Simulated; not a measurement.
## Run report: Gd₂SeO₂, geometry relaxation (part 1 of 3)

System: Gd₂SeO₂ (20 atoms in the cell).
Method: DFT PBEsol+U, scalar-relativistic, plane waves, PAW, Ueff = 6 eV on Gd f, spin-polarised.

The structure was built on a prototype by a generator; it need not be a known phase. It belongs to a series of runs on one base structure; here: the perfect supercell shaken and relaxed. Figures and captions count atoms from 1; the log counts them from 0 in places.

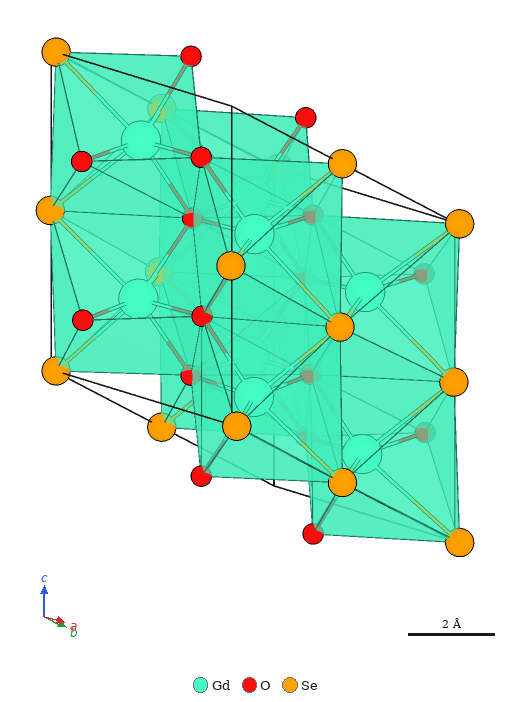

**Figure 1.** The starting structure (polyhedral view of the cell of the calculation, seen at an oblique angle; polyhedra are completed across the faces of the cell). An atom can appear more than once, as a periodic image.

Input:
```yaml
crystal:
  lattice:
    - [0.0, 0.0, 6.829694767]
    - [-3.8639036091, -6.6924773666, 0.0]
    - [7.7278072183, 0.0, 0.0]
  atoms:
    - { symbol: Gd, position: [0.2867882399, 0.1706952136, 0.8305128639], spin: 7.54 }
    - { symbol: Gd, position: [0.2845175129, 0.1607786174, 0.330319723], spin: 7.54 }
    - { symbol: Gd, position: [0.2915019897, 0.6621848341, 0.8354773658], spin: 7.54 }
    - { symbol: Gd, position: [0.2784506506, 0.6638169212, 0.3313200333], spin: 7.54 }
    - { symbol: Gd, position: [0.7157905858, 0.3295372477, 0.158639533], spin: 7.54 }
    - { symbol: Gd, position: [0.716846743, 0.3314050947, 0.6703006757], spin: 7.54 }
    - { symbol: Gd, position: [0.7027017709, 0.826084523, 0.1583674534], spin: 7.54 }
    - { symbol: Gd, position: [0.7118070301, 0.8319924248, 0.6703211295], spin: 7.54 }
    - { symbol: O, position: [0.6317712832, 0.1616978128, 0.8343232438] }
    - { symbol: O, position: [0.6351081684, 0.1628028516, 0.3370943615] }
    - { symbol: O, position: [0.6183708665, 0.6742831952, 0.8377924747] }
    - { symbol: O, position: [0.622493972, 0.6599562629, 0.3336096242] }
    - { symbol: O, position: [0.3750547135, 0.3237163151, 0.1659077679] }
    - { symbol: O, position: [0.3751883985, 0.3307248632, 0.6607953688] }
    - { symbol: O, position: [0.3774435328, 0.8362964762, 0.1606742753] }
    - { symbol: O, position: [0.377924627, 0.8308577828, 0.6567466988] }
    - { symbol: Se, position: [0.0008548946, 0.4956667358, 0.0003114966] }
    - { symbol: Se, position: [-0.0036267617, 0.4886153095, 0.4844807239] }
    - { symbol: Se, position: [0.0179621203, 1.0079609912, 0.0018468205] }
    - { symbol: Se, position: [0.0011435522, 0.9954447357, 0.4976975951] }
basis:
  ecutwfc: 420
  xc_grid: 2
kpoints:
  mp_grid: { grid: [2, 2, 2], shift: [0.0, 0.0, 0.0] }
hamiltonian:
  xc: pbesol
  hubbard: { sites: [{ species: Gd, l: f, u_eff: 6.0 }] }
scf:
  occupations: { method: gaussian, width: 0.02 }
  lower_state_search: "off"
output:
  forces: true
  stress: false
  eigenvalues: true
  populations: true
magnetization:
  spin_polarized: true
relax:
  adjacent_minimum: "off"
  f_tol: 0.03
  max_steps: 25
```

Run on 8 threads of Intel Xeon (Granite Rapids), 32 GiB of memory available, shared host.

Command:
```bash
dft run input.yaml --threads 8 --pin off --max-ram 14336MiB --backend cpu --events-out ev --progress --plain --runs-dir out
```

What the program printed:
```
Gd: projections on atomic orbitals take those of the free atom [Kr 4d10] 4f7 5s2 5p6 5d1 6s2, of charge +0.00 (hamiltonian.pseudopotentials.projection_atoms); the dataset's partial waves leave at most 2.5e-4 of an orbital's norm unspanned inside its sphere
O: projections on atomic orbitals take those of the free atom [He] 2s2 2p4, of charge +0.00 (hamiltonian.pseudopotentials.projection_atoms); the dataset's partial waves leave at most 1.9e-8 of an orbital's norm unspanned inside its sphere
Se: projections on atomic orbitals take those of the free atom [Ar] 3d10 4s2 4p4, of charge +0.00 (hamiltonian.pseudopotentials.projection_atoms); the dataset's partial waves leave at most 2.3e-6 of an orbital's norm unspanned inside its sphere
Engine: dft, x86_64-unknown-linux-gnu
Pseudopotentials: kind: paw
Pseudopotential: Gd, paw, valence charge 18, recommended cutoff 420 eV (normal), Gd.paw
Pseudopotential: O, paw, valence charge 6, recommended cutoff 420 eV (normal), O.paw
Pseudopotential: Se, paw, valence charge 16, recommended cutoff 420 eV (normal), Se.paw
Functional definition: PBEsol
  exchange = pbesol_x
  correlation = pbesol_c
Crystal: 20 atoms, lattice volume = 353.219 Å³
Basis set: ecut = 420 eV, 6869 PW (Γ), exchange–correlation on 96×108×108 points (8 copies of the dense FFT grid, shifted against one another)
Bands: 190, of which v1, the nominal top of the filled ones, is band 128 counted from 1 (127 counted from 0)
Symmetry: 1 space group operations
Space group: P1 (ITA 1), of the structure as read, at distance tolerance 7.1e-5 Å
Magnetic group: BNS 1.1 (UNI 1), of the structure as read, at distance tolerance 7.1e-5 Å
k-points: 8
Non-local potential: Gd, projectors of the file, l = 0: 3, l = 1: 2, l = 2: 2, l = 3: 3
Non-local potential: O, projectors of the file, l = 0: 2, l = 1: 2, l = 2: 1
Non-local potential: Se, projectors of the file, l = 0: 2, l = 1: 2, l = 2: 3, l = 3: 1
PAW form: soft (Blöchl's): semilocal exchange-correlation on the pseudo side does not see the compensation charge
PAW frozen core: Gd, regenerated for the run's functional, and the local potential with it (the file was generated under x = pbe(κ = 0.804, μ = 0.2195149727645171), c = pbe(β = 0.06672455060314922))
PAW frozen core: O, regenerated for the run's functional, and the local potential with it (the file was generated under x = pbe(κ = 0.804, μ = 0.2195149727645171), c = pbe(β = 0.06672455060314922))
PAW frozen core: Se, regenerated for the run's functional, and the local potential with it (the file was generated under x = pbe(κ = 0.804, μ = 0.2195149727645171), c = pbe(β = 0.06672455060314922))
PAW one-centre angular grid: Gd, 590 points (default); XC on 64 Gauss nodes
PAW one-centre angular grid: O, 110 points (default); XC on 64 Gauss nodes
PAW one-centre angular grid: Se, 590 points (default); XC on 64 Gauss nodes
Initial density: superposition of atomic densities (chi_scale 0.1, normalization cell, long waves kept (reshape's long-wave potential 0.21 eV rms))
Starting moments: Σ|m| = 60.32 μB on 8 of 20 sites
Initial wavefunctions: pseudopotential atomic-orbital guess
Functional: x = pbesol(κ = 0.804, μ = 0.12345679012345678), c = pbesol(β = 0.046)
SCF iter   1: F=—  HF=-100022.990857 eV  |F-HF|=—  |Δ(HF+E_count)|=         —  Δρ=2.28e-1 (↑2.11e-1 ↓2.28e-1)  dr2=1.75e1  dr2_m=1.51e2  M=56.000 μB ∫|m|=59.158 μB  β_m=1.00  ethr=3.10e-3  ⟨swp⟩=5.2  Hψ=10854  notcnv=0  defer=23
preconditioner: auto → Resta (q_TF=auto, 2.586 Å⁻¹)  ε∞=5.2  [insulator: Δε(μ)=1.941 eV  Ē_g=13.554 eV  σ=0.020 eV  W_gap=1.00  n_scr=94 (ndim 8)  ℏωp=27.9 eV  f_vac=0.000  D(μ)=0.00/eV (n_scr^D=0)  ε∞_Penn≈5.2]
spin=Collinear: Resta preconditioning applied to the charge; magnetization (m = ρ↑ − ρ↓) channel mixes plain (no charge-response kernel on spin).
SCF iter   2: F=—  HF=-99998.828837 eV  |F-HF|=—  |Δ(HF+E_count)|=    2.42e1  Δρ=3.00e-2 (↑2.20e-2 ↓3.00e-2)  dr2=4.40e0  dr2_m=9.88e-1  M=56.000 μB ∫|m|=57.553 μB  β_m=1.00  ethr=3.10e-3  ⟨swp⟩=3.0  Hψ=6154  notcnv=0  defer=452
SCF iter   3: F=—  HF=-100021.961985 eV  |F-HF|=—  |Δ(HF+E_count)|=    2.31e1  Δρ=1.21e-2 (↑1.21e-2 ↓9.31e-3)  dr2=1.62e0  dr2_m=2.32e-2  M=56.000 μB ∫|m|=57.052 μB  β_m=1.00  ethr=1.72e-3  ⟨swp⟩=3.3  Hψ=5212  notcnv=0  defer=452
SCF iter   4: F=—  HF=-100035.233971 eV  |F-HF|=—  |Δ(HF+E_count)|=    1.33e1  Δρ=3.94e-3 (↑3.94e-3 ↓2.62e-3)  dr2=1.81e-1  dr2_m=7.66e-3  M=56.000 μB ∫|m|=56.962 μB  β_m=0.30  ethr=6.33e-4  ⟨swp⟩=3.2  Hψ=6310  notcnv=0  defer=455
SCF iter   5: F=—  HF=-100041.299219 eV  |F-HF|=—  |Δ(HF+E_count)|=    6.07e0  Δρ=3.28e-3 (↑3.28e-3 ↓2.55e-3)  dr2=7.79e-2  dr2_m=1.05e-2  M=56.000 μB ∫|m|=56.945 μB  β_m=0.30  ethr=7.08e-5  ⟨swp⟩=2.9  Hψ=5451  notcnv=0  defer=455
Mixer restart at iter 5: flushing history
spin-set hold released at iteration 5 (site moments contracting): the magnetisation degrees of freedom join the quasi-Newton model from the next iteration; the mixer history was flushed
SCF iter   6: F=—  HF=-100044.180344 eV  |F-HF|=—  |Δ(HF+E_count)|=    2.88e0  Δρ=2.66e-3 (↑2.66e-3 ↓2.46e-3)  dr2=4.79e-2  dr2_m=1.12e-2  M=56.000 μB ∫|m|=56.928 μB  β_m=0.65  ethr=3.04e-5  ⟨swp⟩=3.1  Hψ=5400  notcnv=0  defer=455
SCF iter   7: F=—  HF=-100047.023580 eV  |F-HF|=—  |Δ(HF+E_count)|=    2.84e0  Δρ=1.71e-3 (↑1.71e-3 ↓7.54e-4)  dr2=8.85e-3  dr2_m=4.19e-3  M=56.000 μB ∫|m|=56.902 μB  β_m=0.66  ethr=1.87e-5  ⟨swp⟩=4.7  Hψ=6797  notcnv=0  defer=456
SCF iter   8: F=—  HF=-100047.023348 eV  |F-HF|=—  |Δ(HF+E_count)|=   2.31e-4  Δρ=5.16e-4 (↑3.82e-4 ↓5.16e-4)  dr2=2.91e-3  dr2_m=3.45e-4  M=56.000 μB ∫|m|=56.906 μB  β_m=0.71  ethr=3.46e-6  ⟨swp⟩=3.2  Hψ=5752  notcnv=0  defer=455
SCF iter   9: F=—  HF=-100047.024138 eV  |F-HF|=—  |Δ(HF+E_count)|=   7.89e-4  Δρ=3.08e-4 (↑3.08e-4 ↓2.13e-4)  dr2=1.21e-3  dr2_m=8.31e-5  M=56.000 μB ∫|m|=56.908 μB  β_m=0.80  ethr=1.14e-6  ⟨swp⟩=2.6  Hψ=5140  notcnv=0  defer=455
SCF iter  10: F=—  HF=-100047.024554 eV  |F-HF|=—  |Δ(HF+E_count)|=   4.17e-4  Δρ=1.88e-4 (↑1.88e-4 ↓1.59e-4)  dr2=4.37e-4  dr2_m=1.26e-5  M=56.000 μB ∫|m|=56.910 μB  β_m=0.76  ethr=4.73e-7  ⟨swp⟩=2.0  Hψ=3863  notcnv=0  defer=455
SCF iter  11: F=—  HF=-100047.024621 eV  |F-HF|=—  |Δ(HF+E_count)|=   6.62e-5  Δρ=6.01e-5 (↑5.90e-5 ↓6.01e-5)  dr2=7.64e-5  dr2_m=2.02e-7  M=56.000 μB ∫|m|=56.911 μB  β_m=0.81  ethr=1.71e-7  ⟨swp⟩=2.0  Hψ=3810  notcnv=0  defer=455
SCF iter  12: F=-100047.024647 eV  HF=-100047.024647 eV  |F-HF|=1.79e-8  |Δ(HF+E_count)|=   2.61e-5  Δρ=1.16e-5 (↑1.16e-5 ↓1.11e-5)  dr2=2.78e-6  dr2_m=7.21e-9  M=56.000 μB ∫|m|=56.911 μB  ethr=8.79e-9  ⟨swp⟩=11.8  Hψ=16803  notcnv=0
SCF 1 converged in 12 iterations: F = -100047.024647 eV  dr2 = 2.78e-6
  greatest PAW one-centre occupation: 1.000 electrons in one spin orbital (limit 2), on the Se atom at site 16 (counted from 0), in its partial waves of l = 2
relax step   1: F+E_penalty+E_count = -100047.02464679 eV  Δ(F+E_penalty+E_count) = +0.000e0 eV  max|allowed force component| = 1.051e0 eV/Å  Δτ_max = 0.0000 Å  (12 SCF iters, dr2 threshold 2.25e-5 eV, accepted)
Initial density: handed on by an earlier stage of this run
Starting moments: Σ|m| = 60.32 μB on 8 of 20 sites; this step starts from the density that it was given
Initial wavefunctions: those handed on with the density
iter 1 solved again at ethr=2.94e-4 eV; its pass at ethr=3.10e-3 eV (dr2=7.52e-1 eV) is discarded
SCF iter   1: F=—  HF=-100044.036070 eV  |F-HF|=—  |Δ(HF+E_count)|=         —  Δρ=6.13e-2 (↑5.12e-2 ↓6.13e-2)  dr2=7.48e-1  dr2_m=1.00e1  M=56.000 μB ∫|m|=56.926 μB  β_m=0.30  ethr=2.94e-4  ⟨swp⟩=1.1  Hψ=11304  notcnv=0  defer=434
preconditioner: auto → Resta (q_TF=auto, 2.586 Å⁻¹)  ε∞=4.7  [insulator: Δε(μ)=1.708 eV  Ē_g=14.562 eV  σ=0.020 eV  W_gap=1.00  n_scr=94 (ndim 8)  ℏωp=27.9 eV  f_vac=0.028  D(μ)=0.00/eV (n_scr^D=0)  ε∞_Penn≈4.7]
spin=Collinear: Resta preconditioning applied to the charge; magnetization (m = ρ↑ − ρ↓) channel mixes plain (no charge-response kernel on spin).
SCF iter   2: F=—  HF=-100045.514805 eV  |F-HF|=—  |Δ(HF+E_count)|=    1.48e0  Δρ=4.41e-2 (↑3.69e-2 ↓4.41e-2)  dr2=2.66e-1  dr2_m=5.24e0  M=56.000 μB ∫|m|=56.921 μB  β_m=0.65  ethr=2.92e-4  ⟨swp⟩=2.4  Hψ=4858  notcnv=0  defer=434
SCF iter   3: F=—  HF=-100047.296176 eV  |F-HF|=—  |Δ(HF+E_count)|=    1.78e0  Δρ=4.76e-3 (↑4.76e-3 ↓4.31e-3)  dr2=2.14e-1  dr2_m=7.94e-3  M=56.000 μB ∫|m|=56.909 μB  β_m=0.55  ethr=1.04e-4  ⟨swp⟩=3.1  Hψ=5858  notcnv=0  defer=457
SCF iter   4: F=—  HF=-100047.253160 eV  |F-HF|=—  |Δ(HF+E_count)|=   4.30e-2  Δρ=6.38e-4 (↑5.01e-4 ↓6.38e-4)  dr2=1.66e-3  dr2_m=5.36e-4  M=56.000 μB ∫|m|=56.908 μB  β_m=0.75  ethr=8.37e-5  ⟨swp⟩=2.9  Hψ=5036  notcnv=0  defer=456
SCF iter   5: F=—  HF=-100047.252798 eV  |F-HF|=—  |Δ(HF+E_count)|=   3.62e-4  Δρ=1.79e-4 (↑1.79e-4 ↓1.78e-4)  dr2=2.59e-4  dr2_m=2.82e-5  M=56.000 μB ∫|m|=56.907 μB  β_m=0.84  ethr=6.49e-7  ⟨swp⟩=2.1  Hψ=5159  notcnv=0  defer=456
SCF iter   6: F=—  HF=-100047.252853 eV  |F-HF|=—  |Δ(HF+E_count)|=   5.51e-5  Δρ=1.62e-4 (↑1.62e-4 ↓1.49e-4)  dr2=2.85e-4  dr2_m=1.67e-6  M=56.000 μB ∫|m|=56.906 μB  β_m=0.66  ethr=1.01e-7  ⟨swp⟩=2.6  Hψ=5009  notcnv=0  defer=456
SCF iter   7: F=-100047.252787 eV  HF=-100047.252784 eV  |F-HF|=2.88e-6  |Δ(HF+E_count)|=   6.94e-5  Δρ=2.64e-5 (↑2.46e-5 ↓2.64e-5)  dr2=7.64e-6  dr2_m=6.15e-7  M=56.000 μB ∫|m|=56.907 μB  ethr=2.70e-8  ⟨swp⟩=10.8  Hψ=16464  notcnv=0
SCF 2 converged in 7 iterations: F = -100047.252787 eV  dr2 = 7.64e-6
  greatest PAW one-centre occupation: 1.000 electrons in one spin orbital (limit 2), on the Se atom at site 17 (counted from 0), in its partial waves of l = 2
relax step   2: F+E_penalty+E_count = -100047.25278661 eV  Δ(F+E_penalty+E_count) = -2.281e-1 eV  max|allowed force component| = 1.101e0 eV/Å  Δτ_max = 0.1991 Å  (7 SCF iters, dr2 threshold 6.90e-5 eV, accepted)
SCF iter   1: F=—  HF=-100046.674434 eV  |F-HF|=—  |Δ(HF+E_count)|=         —  Δρ=3.13e-2 (↑2.60e-2 ↓3.13e-2)  dr2=1.77e-1  dr2_m=2.62e0  M=56.000 μB ∫|m|=56.906 μB  β_m=0.30  ethr=5.89e-4  ⟨swp⟩=4.9  Hψ=7282  notcnv=0  defer=440
preconditioner: auto → Resta (q_TF=auto, 2.586 Å⁻¹)  ε∞=4.7  [insulator: Δε(μ)=2.214 eV  Ē_g=14.533 eV  σ=0.020 eV  W_gap=1.00  n_scr=94 (ndim 8)  ℏωp=27.9 eV  f_vac=0.031  D(μ)=0.00/eV (n_scr^D=0)  ε∞_Penn≈4.7]
spin=Collinear: Resta preconditioning applied to the charge; magnetization (m = ρ↑ − ρ↓) channel mixes plain (no charge-response kernel on spin).
SCF iter   2: F=—  HF=-100047.052847 eV  |F-HF|=—  |Δ(HF+E_count)|=   3.78e-1  Δρ=2.25e-2 (↑1.88e-2 ↓2.25e-2)  dr2=5.89e-2  dr2_m=1.36e0  M=56.000 μB ∫|m|=56.903 μB  β_m=0.65  ethr=6.90e-5  ⟨swp⟩=2.2  Hψ=5776  notcnv=0  defer=452
SCF iter   3: F=—  HF=-100047.513980 eV  |F-HF|=—  |Δ(HF+E_count)|=   4.61e-1  Δρ=2.52e-3 (↑2.52e-3 ↓2.27e-3)  dr2=6.06e-2  dr2_m=2.40e-3  M=56.000 μB ∫|m|=56.904 μB  β_m=0.55  ethr=2.30e-5  ⟨swp⟩=3.1  Hψ=5614  notcnv=0  defer=452
SCF iter   4: F=—  HF=-100047.502078 eV  |F-HF|=—  |Δ(HF+E_count)|=   1.19e-2  Δρ=3.17e-4 (↑2.45e-4 ↓3.17e-4)  dr2=2.81e-4  dr2_m=1.50e-4  M=56.000 μB ∫|m|=56.902 μB  β_m=0.76  ethr=2.30e-5  ⟨swp⟩=2.2  Hψ=4460  notcnv=0  defer=452
SCF iter   5: F=-100047.501967 eV  HF=-100047.501989 eV  |F-HF|=2.26e-5  |Δ(HF+E_count)|=   8.83e-5  Δρ=8.14e-5 (↑8.14e-5 ↓7.71e-5)  dr2=3.65e-5  dr2_m=7.89e-6  M=56.000 μB ∫|m|=56.903 μB  ethr=2.96e-8  ⟨swp⟩=10.4  Hψ=16661  notcnv=0
SCF 3 converged in 5 iterations: F = -100047.501967 eV  dr2 = 3.65e-5
  greatest PAW one-centre occupation: 1.000 electrons in one spin orbital (limit 2), on the Se atom at site 18 (counted from 0), in its partial waves of l = 2
relax step   3: F+E_penalty+E_count = -100047.50196669 eV  Δ(F+E_penalty+E_count) = -2.492e-1 eV  max|allowed force component| = 1.911e-2 eV/Å  Δτ_max = 0.0635 Å  (5 SCF iters, dr2 threshold 7.58e-5 eV, accepted)
iter 1 solved again at ethr=1.43e-8 eV; its pass at ethr=3.10e-3 eV (dr2=3.66e-5 eV) is discarded
SCF iter   1: F=—  HF=-100047.501989 eV  |F-HF|=—  |Δ(HF+E_count)|=         —  Δρ=8.15e-5 (↑8.15e-5 ↓7.72e-5)  dr2=3.66e-5  dr2_m=7.91e-6  M=56.000 μB ∫|m|=56.903 μB  β_m=0.30  ethr=1.43e-8  ⟨swp⟩=1.0  Hψ=7136  notcnv=0
preconditioner: auto → Resta (q_TF=auto, 2.586 Å⁻¹)  ε∞=4.7  [insulator: Δε(μ)=2.176 eV  Ē_g=14.536 eV  σ=0.020 eV  W_gap=1.00  n_scr=94 (ndim 8)  ℏωp=27.9 eV  f_vac=0.031  D(μ)=0.00/eV (n_scr^D=0)  ε∞_Penn≈4.7]
spin=Collinear: Resta preconditioning applied to the charge; magnetization (m = ρ↑ − ρ↓) channel mixes plain (no charge-response kernel on spin).
SCF iter   2: F=—  HF=-100047.501984 eV  |F-HF|=—  |Δ(HF+E_count)|=   5.65e-6  Δρ=5.39e-5 (↑4.71e-5 ↓5.39e-5)  dr2=1.13e-5  dr2_m=4.25e-6  M=56.000 μB ∫|m|=56.903 μB  β_m=0.50  ethr=1.43e-8  ⟨swp⟩=2.1  Hψ=3563  notcnv=0
SCF iter   3: F=—  HF=-100047.501986 eV  |F-HF|=—  |Δ(HF+E_count)|=   2.48e-6  Δρ=2.08e-5 (↑2.08e-5 ↓1.95e-5)  dr2=2.48e-6  dr2_m=6.42e-7  M=56.000 μB ∫|m|=56.903 μB  β_m=0.60  ethr=4.43e-9  ⟨swp⟩=2.2  Hψ=3856  notcnv=0
SCF iter   4: F=—  HF=-100047.501987 eV  |F-HF|=—  |Δ(HF+E_count)|=   1.30e-6  Δρ=6.58e-6 (↑4.21e-6 ↓6.58e-6)  dr2=3.63e-7  dr2_m=2.86e-8  M=56.000 μB ∫|m|=56.904 μB  β_m=0.63  ethr=9.70e-10  ⟨swp⟩=2.0  Hψ=3446  notcnv=0
SCF iter   5: F=-100047.501988 eV  HF=-100047.501988 eV  |F-HF|=4.76e-8  |Δ(HF+E_count)|=   1.31e-7  Δρ=3.09e-6 (↑3.09e-6 ↓2.20e-6)  dr2=9.91e-8  dr2_m=6.96e-9  M=56.000 μB ∫|m|=56.904 μB  ethr=3.91e-11  ⟨swp⟩=6.1  Hψ=11379  notcnv=0
SCF 4 converged in 5 iterations: F = -100047.501988 eV  dr2 = 9.91e-8
  greatest PAW one-centre occupation: 1.000 electrons in one spin orbital (limit 2), on the Se atom at site 19 (counted from 0), in its partial waves of l = 2
relax step   4: F+E_penalty+E_count = -100047.50198764 eV  Δ(F+E_penalty+E_count) = -2.095e-5 eV  max|allowed force component| = 1.824e-2 eV/Å  Δτ_max = 0.0000 Å  (5 SCF iters, accepted)
```

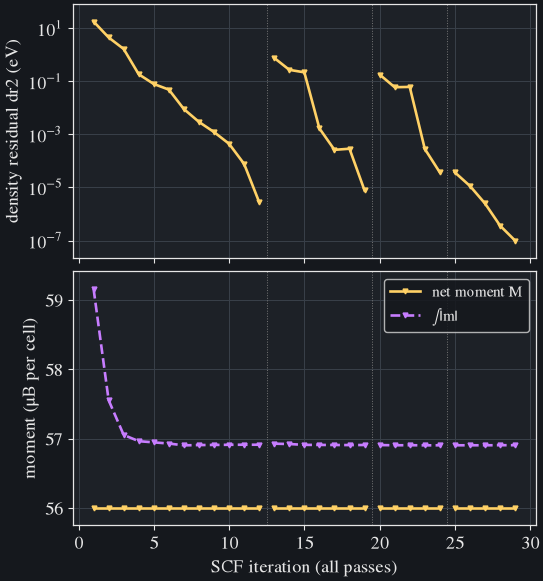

**Figure 2.** Convergence of the self-consistent field: density residual dr2 and magnetic moment against the SCF iteration. The dotted lines part the SCF passes of the relaxation: geometry steps, rejected trials and re-solves on a re-selected basis. The passes take 12, 7, 5 and 5 iterations. The net moment stays at 56.0 μB per cell.

Run time: the PBEsol+U relaxation behind this (20 atoms in its input) took 34 s of wall time on 8 threads of Intel Xeon 6975P-C (Granite Rapids). The machine was shared with other jobs. The program was a development build.
